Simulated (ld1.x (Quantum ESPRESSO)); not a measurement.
**Pseudopotential generation for oxygen: TM, PBEsol**

Task: generate the file, and judge it by its errors in other configurations, its logarithmic derivatives, its ghosts and its cutoff.

Program: ld1.x (Quantum ESPRESSO) 7.5. Reference atom: PBEsol, scalar-relativistic, spherical and spin-unpolarised. All values are calculated.

**1. Starting point**

Typed settings, in words:

| Quantity | Value |
| --- | --- |
| element | oxygen (O, Z = 8) |
| type | norm-conserving Troullier–Martins (Kleinman–Bylander form) |
| frozen core | [He] |
| valence charge | 6 |
| reference configuration | 2s2 2p4 |
| partial waves | 2p (bound): rc 1.15 bohr; 3d channel at 0.25 Ry: rc 0.95 bohr; 2s (bound): rc 0.80 bohr |
| local potential | the s channel |
| core correction | Bessel-smoothed model core inside 0.70 bohr |

The nodes and maxima of the atom's own shells, from an earlier all-electron run, set the scale for the radii.

All-electron outer shells of the reference configuration (PBEsol, scalar-relativistic, ld1.x):

```json
{"shell": "1s", "level (eV)": "-512.77", "outermost node (bohr)": "–", "outermost maximum (bohr)": "0.13"}
{"shell": "2s", "level (eV)": "-23.81", "outermost node (bohr)": "0.28", "outermost maximum (bohr)": "0.87"}
{"shell": "2p", "level (eV)": "-8.97", "outermost node (bohr)": "–", "outermost maximum (bohr)": "0.82"}
```

**2. Generation**

Contents of O.in:

```
 &input
   title='O', zed=8., rel=1, dft='PBESOL', iswitch=3,
   config='[He] 2s2 2p4 3d-2',
   nld=3, rlderiv=1.25, eminld=-4.0, emaxld=5.0, deld=0.02
 /
 &inputp
   pseudotype=2, tm=.true., lloc=0,
   nlcc=.true., new_core_ps=.true., rcore=0.70,
   file_pseudopw='O.UPF', file_wfcaegen='ae.wfc', file_wfcncgen='nc.wfc', file_beta='beta', file_chi='chi'
 /
3
2P  2  1   4.00   0.00  1.15  1.15  0.0
3D  3  2  -2.00   0.25  0.95  0.95  0.0
2S  1  0   2.00   0.00  0.80  0.80  0.0
 &test
   configts(1)='2s2 2p4'
 /
```

Launch:

```
$ ld1.x < O.in > O.out
```

What the program wrote to O.out (without the banner and most projector matrices):

```text
     Program LD1 v.7.5
     --------------------------- All-electron run ----------------------------

     O
     scalar relativistic calculation

     atomic number is  8.00
     dft =PBESOL   lsd =0 sic =0 latt =0  beta=0.20 tr2=1.0E-14
     Exchange-correlation= PBESOL
                           (   1   4  10   8   0   0   0)
     mesh =1095 r(mesh) =  99.04343 a.u. xmin = -7.00 dx = 0.01250
     1 Ry =  13.60569312 eV, c = 137.03599908

     n l     nl                  e(Ry)          e(Ha)          e(eV)
     1 0     1S 1( 2.00)       -37.6881       -18.8440      -512.7722
     2 0     2S 1( 2.00)        -1.7499        -0.8749       -23.8085
     2 1     2P 1( 4.00)        -0.6596        -0.3298        -8.9741

     final scf error:  7.2E-15 reached in  21 iterations

     Etot =    -149.497955 Ry,     -74.748978 Ha,   -2034.023303 eV

     Ekin =     149.220136 Ry,      74.610068 Ha,    2030.243383 eV
     Encl =    -355.466522 Ry,    -177.733261 Ha,   -4836.368412 eV
     Eh   =      72.766102 Ry,      36.383051 Ha,     990.033250 eV
     Exc  =     -16.017671 Ry,      -8.008836 Ha,    -217.931523 eV

     normalization and overlap integrals

     s(1S/1S) =  1.000000  <r> =   0.1999  <r2> =    0.0540  r(max) =   0.1298
     s(2S/2S) =  1.000000  <r> =   1.1424  <r2> =    1.5888  r(max) =   0.8677
     s(2P/2P) =  1.000000  <r> =   1.2653  <r2> =    2.1329  r(max) =   0.8151

     ------------------------ End of All-electron run ------------------------

     --------------------- Generating NC pseudopotential ---------------------

      Generating local pot.: lloc=0, matching radius rcloc =   0.8000

      Computing core charge for nlcc:

       r > 0.70 : true rho core
      Core charge pseudized with two Bessel functions
      Integrated core pseudo-charge :   0.20

      Wfc   2P  rcut= 1.157  Using Troullier-Martins method

      Wfc   3D  rcut= 0.947  Using Troullier-Martins method

     ------------------- End of pseudopotential generation -------------------

     [... the all-electron block is printed once more ...]


     Computing logarithmic derivative in   1.25461
     Computing logarithmic derivative in   1.25461
     Computing the partial wave expansion
       no projector for channel:   0
     R is outside the sphere for l=    1 j= 0.00
     R is outside the sphere for l=    2 j= 0.00

     ---------------------- Testing the pseudopotential ----------------------

     O
     scalar relativistic calculation

     atomic number is  8.00   valence charge is  6.00
     dft =PBESOL   lsd =0 sic =0 latt =0  beta=0.20 tr2=1.0E-14
     mesh =1095 r(mesh) =  99.04343 xmin = -7.00 dx = 0.01250

     n l     nl             e AE (Ry)        e PS (Ry)    De AE-PS (Ry)
     1 0     2S   1( 2.00)       -1.74989       -1.74993        0.00004
     2 1     2P   1( 4.00)       -0.65958       -0.65959        0.00001

     eps = 2.9E-15  iter = 15

     Etot =    -149.497955 Ry,     -74.748978 Ha,   -2034.023303 eV
     Etotps =   -31.724765 Ry,     -15.862382 Ha,    -431.637413 eV

     Ekin =      22.094212 Ry,      11.047106 Ha,     300.607073 eV
     Encl =     -64.904434 Ry,     -32.452217 Ha,    -883.069810 eV
     Ehrt =      27.215685 Ry,      13.607842 Ha,     370.288254 eV
     Ecxc =      -6.772910 Ry,      -3.386455 Ha,     -92.150139 eV
     (Ecc =      -0.233773 Ry,      -0.116887 Ha,      -3.180648 eV)
     Epseu=      -9.357317 Ry,      -4.678659 Ha,    -127.312790 eV

     ---------------------- End of pseudopotential test ----------------------
```

It took 0.81 s on 1 thread of Neoverse-V1, shared host. (Generation and the later configuration tests together.)

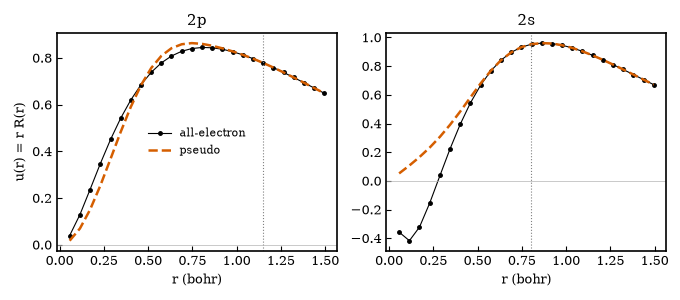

All-electron and pseudo partial waves (2p, 2s), with the matching radii dotted. The curves join 26 sampled radii.

**3. Testing the new file in other configurations**

Contents of O.test.in:

```
 &input
   title='O', zed=8., rel=1, dft='PBESOL', iswitch=2,
   config='[He] 2s2 2p4 3d-2'
 /
 &test
   file_pseudo='O.UPF', nconf=8,
   configts(1)='2s2 2p4',
   configts(2)='2s2 2p3',
   configts(3)='2s2 2p2',
   configts(4)='2s2 2p1',
   configts(5)='2s2 2p4.3',
   configts(6)='2s2 2p3.5',
   configts(7)='2s2 2p0',
   configts(8)='2s1 2p4'
 /
```

Launch:

```
$ ld1.x < O.test.in > O.test.out
```

O.test.out, the pseudopotential blocks:

```text
     ---------------------- Testing the pseudopotential ----------------------

     O
     scalar relativistic calculation

     atomic number is  8.00   valence charge is  6.00
     dft =PBESOL   lsd =0 sic =0 latt =0  beta=0.20 tr2=1.0E-14
     mesh =1095 r(mesh) =  99.04343 xmin = -7.00 dx = 0.01250

     n l     nl             e AE (Ry)        e PS (Ry)    De AE-PS (Ry)
     1 0     2S   1( 2.00)       -1.74989       -1.74993        0.00004
     2 1     2P   1( 4.00)       -0.65958       -0.65959        0.00001

     eps = 6.7E-15  iter = 15

     Etot =    -149.497955 Ry,     -74.748978 Ha,   -2034.023303 eV
     Etotps =   -31.724765 Ry,     -15.862382 Ha,    -431.637412 eV

     Ekin =      22.094212 Ry,      11.047106 Ha,     300.607074 eV
     Encl =     -64.904434 Ry,     -32.452217 Ha,    -883.069810 eV
     Ehrt =      27.215685 Ry,      13.607842 Ha,     370.288254 eV
     Ecxc =      -6.772910 Ry,      -3.386455 Ha,     -92.150139 eV
     (Ecc =      -0.233773 Ry,      -0.116887 Ha,      -3.180648 eV)
     Epseu=      -9.357318 Ry,      -4.678659 Ha,    -127.312790 eV

     ---------------------- End of pseudopotential test ----------------------

     ---------------------- Testing the pseudopotential ----------------------

     O
     [...]
     n l     nl             e AE (Ry)        e PS (Ry)    De AE-PS (Ry)
     1 0     2S   1( 2.00)       -2.90197       -2.90258        0.00060
     2 1     2P   1( 3.00)       -1.79058       -1.78977       -0.00081

     eps = 4.6E-15  iter = 13

     Etot =    -148.295550 Ry,     -74.147775 Ha,   -2017.663744 eV
     Etotps =   -30.522519 Ry,     -15.261260 Ha,    -415.280032 eV
     dEtot_ae =       1.202405 Ry
     dEtot_ps =       1.202245 Ry,   Delta E=       0.000160 Ry

     [...]
     ---------------------- End of pseudopotential test ----------------------

     ---------------------- Testing the pseudopotential ----------------------

     O
     [...]
     n l     nl             e AE (Ry)        e PS (Ry)    De AE-PS (Ry)
     1 0     2S   1( 2.00)       -4.27257       -4.27203       -0.00054
     2 1     2P   1( 2.00)       -3.16857       -3.16260       -0.00597  !

     eps = 3.3E-15  iter =  9

     Etot =    -145.834981 Ry,     -72.917491 Ha,   -1984.186004 eV
     Etotps =   -28.064668 Ry,     -14.032334 Ha,    -381.839262 eV
     dEtot_ae =       3.662974 Ry
     dEtot_ps =       3.660096 Ry,   Delta E=       0.002877 Ry

     [...]
     ---------------------- End of pseudopotential test ----------------------

     ---------------------- Testing the pseudopotential ----------------------

     O
     [...]
     n l     nl             e AE (Ry)        e PS (Ry)    De AE-PS (Ry)
     1 0     2S   1( 2.00)       -5.82339       -5.81621       -0.00718  !
     2 1     2P   1( 1.00)       -4.75965       -4.73762       -0.02204  !

     eps = 8.9E-15  iter =  9

     Etot =    -141.887600 Ry,     -70.943800 Ha,   -1930.479141 eV
     Etotps =   -24.129877 Ry,     -12.064939 Ha,    -328.303707 eV
     dEtot_ae =       7.610356 Ry
     dEtot_ps =       7.594887 Ry,   Delta E=       0.015468 Ry

     [...]
     ---------------------- End of pseudopotential test ----------------------

     ---------------------- Testing the pseudopotential ----------------------

     O
     [...]
     n l     nl             e AE (Ry)        e PS (Ry)    De AE-PS (Ry)
     1 0     2S   1( 2.00)       -1.45769       -1.45755       -0.00013
     2 1     2P   1( 4.30)       -0.37777       -0.37776       -0.00001

     eps = 4.3E-15  iter = 20

     Etot =    -149.652787 Ry,     -74.826394 Ha,   -2036.129901 eV
     Etotps =   -31.879609 Ry,     -15.939805 Ha,    -433.744184 eV
     dEtot_ae =      -0.154832 Ry
     dEtot_ps =      -0.154845 Ry,   Delta E=       0.000013 Ry

     [...]
     ---------------------- End of pseudopotential test ----------------------

     ---------------------- Testing the pseudopotential ----------------------

     O
     [...]
     n l     nl             e AE (Ry)        e PS (Ry)    De AE-PS (Ry)
     1 0     2S   1( 2.00)       -2.29511       -2.29549        0.00037
     2 1     2P   1( 3.50)       -1.19118       -1.19105       -0.00013

     eps = 5.1E-15  iter = 12

     Etot =    -149.038299 Ry,     -74.519149 Ha,   -2027.769359 eV
     Etotps =   -31.265098 Ry,     -15.632549 Ha,    -425.383331 eV
     dEtot_ae =       0.459656 Ry
     dEtot_ps =       0.459666 Ry,   Delta E=      -0.000010 Ry

     [...]
     ---------------------- End of pseudopotential test ----------------------

     ---------------------- Testing the pseudopotential ----------------------

     O
     [...]
     n l     nl             e AE (Ry)        e PS (Ry)    De AE-PS (Ry)
     1 0     2S   1( 2.00)       -7.52500       -7.49834       -0.02666  !
     2 1     2P   1( 0.00)       -6.53515       -6.47335       -0.06179  !

     eps = 3.3E-15  iter =  9

     Etot =    -136.254310 Ry,     -68.127155 Ha,   -1853.834330 eV
     Etotps =   -18.535449 Ry,      -9.267724 Ha,    -252.187625 eV
     dEtot_ae =      13.243645 Ry
     dEtot_ps =      13.189316 Ry,   Delta E=       0.054329 Ry

     [...]
     ---------------------- End of pseudopotential test ----------------------

     ---------------------- Testing the pseudopotential ----------------------

     O
     [...]
     n l     nl             e AE (Ry)        e PS (Ry)    De AE-PS (Ry)
     1 0     2S   1( 1.00)       -2.91279       -2.91362        0.00083
     2 1     2P   1( 4.00)       -1.79903       -1.80024        0.00121

     eps = 1.1E-16  iter =  9

     Etot =    -147.182954 Ry,     -73.591477 Ha,   -2002.526110 eV
     Etotps =   -29.409415 Ry,     -14.704708 Ha,    -400.135482 eV
     dEtot_ae =       2.315001 Ry
     dEtot_ps =       2.315349 Ry,   Delta E=      -0.000348 Ry

     [...]
     ---------------------- End of pseudopotential test ----------------------
```

The tests as a table, with energies relative to 2s2 2p4.

```csv
valence configuration,charge,ΔE all-electron (eV),error AE − PS (meV)
2s2 2p3,+1,16.360,+2.2
2s2 2p2,+2,49.837,+39
2s2 2p1,+3,103.544,+210
2s2 2p4.3,-0.3,-2.107,+0.2
2s2 2p3.5,+0.5,6.254,-0.1
2s2 2p0,+4,180.189,+739
2s1 2p4,+1,31.497,-4.7
```

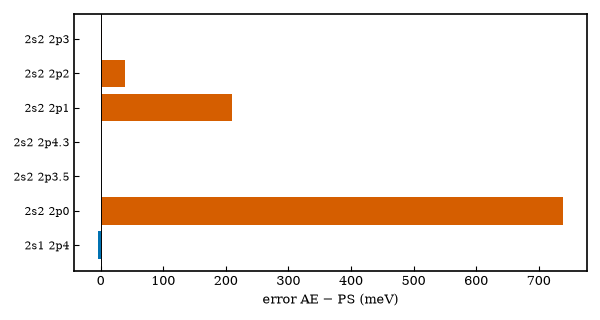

Error of the potential in each test configuration.

**4. Does it scatter like the atom?**

Taken from the files of the generation run. The phase is arctan(r·u′/u) with u = r·R, unwrapped, with energies in Ry. A pole is an energy at which the radial function vanishes at the test radius. The pseudo phase is shifted by a multiple of π to meet the all-electron one at the reference energy. Levels narrower than the energy grid can be missing from the poles. The last column is the largest difference on the grid between −1 and +1 Ry.

| channel | radius (bohr) | reference (Ry) | poles AE | poles PS | window around the reference with phases within 0.05 rad (Ry) | largest difference near zero (rad) |
| --- | --- | --- | --- | --- | --- | --- |
| s | 1.25 | -1.75 | 2.18 | 2.15 | the whole range | 0.001 |
| p | 1.25 | -0.66 | 2.38 | 2.42 | the whole range | 0.002 |
| d | 1.25 | 0.25 | none | none | the whole range | 0.000 |

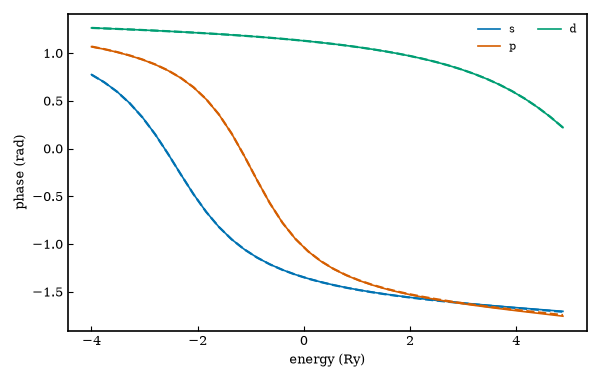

Phases by channel: all-electron solid, pseudo dashed.

**5. Plane-wave convergence, by spherical Bessel functions**

This step uses the generator's waves and projectors in a separate script. Basis: spherical Bessel functions vanishing at 20 bohr, q² up to the cutoff; potential fixed at the reference.

All-electron valence levels (Ry): 2p -0.6596, 2s -1.7499. The lowest levels of each channel (Ry) by cutoff; the last column sums, over occupied levels, occupation times the distance from the level at 400 Ry. A positive value at high cutoff is not a bound level.

```csv
cutoff (Ry),p #1,d #1,s #1,f #1,Σ f·Δε (mRy)
8,-0.0524,0.0794,-1.5392,0.1207,2850.2
15,-0.1860,0.0794,-1.5500,0.1207,2294.1
25,-0.3496,0.0794,-1.5990,0.1207,1542.1
35,-0.4826,0.0794,-1.6642,0.1207,879.6
50,-0.5941,0.0794,-1.7240,0.1207,313.5
70,-0.6486,0.0794,-1.7440,0.1207,55.6
100,-0.6592,0.0794,-1.7462,0.1207,9.0
120,-0.6592,0.0794,-1.7467,0.1207,8.0
180,-0.6596,0.0794,-1.7494,0.1207,1.2
200,-0.6596,0.0794,-1.7497,0.1207,0.4
260,-0.6596,0.0794,-1.7498,0.1207,0.2
400,-0.6596,0.0794,-1.7499,0.1207,0.0
```

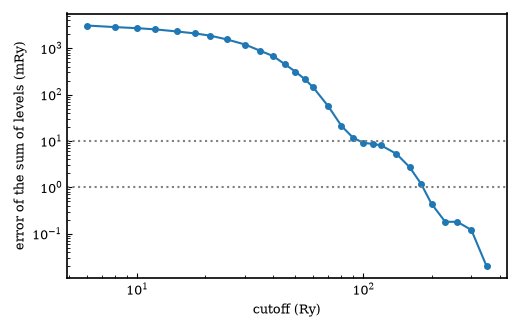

Occupation-weighted error of the valence levels against the cutoff; the dotted lines mark 10 and 1 mRy.

The sum stays within 10 mRy from 100 Ry and within 1 mRy from 200 Ry. The sum leaves out empty levels, which can need more. Ghost test: no level below the all-electron spectrum of its channel (p, d, s, f tested).

**6. Results**

| quantity | value |
| --- | --- |
| cutoffs for 10 and 1 mRy, occupied levels | 100 Ry and 200 Ry |
| bound ghosts | none found |
| largest test error (AE − PS) | +739 meV, for 2s2 2p0 |
| largest phase difference near zero energy, channels read | 0.002 rad |

**Reading.** The worst unpolarised test, 2s2 2p0, is off by 739 meV on 180.2 eV; by total energies transferability rates as poor. That test lies far up in energy; among those under 40 eV, nearer to bonding, the largest error is 4.7 meV. It counts as hard, with 100 Ry needed at the looser tolerance. The slowest occupied level is 2s: taken alone it needs 180 Ry to come within 1 mRy, against 100 Ry for 2p. The Bessel-basis test finds no level below the valence levels. Near zero energy the phases of the channels with partial waves agree within 0.002 rad.
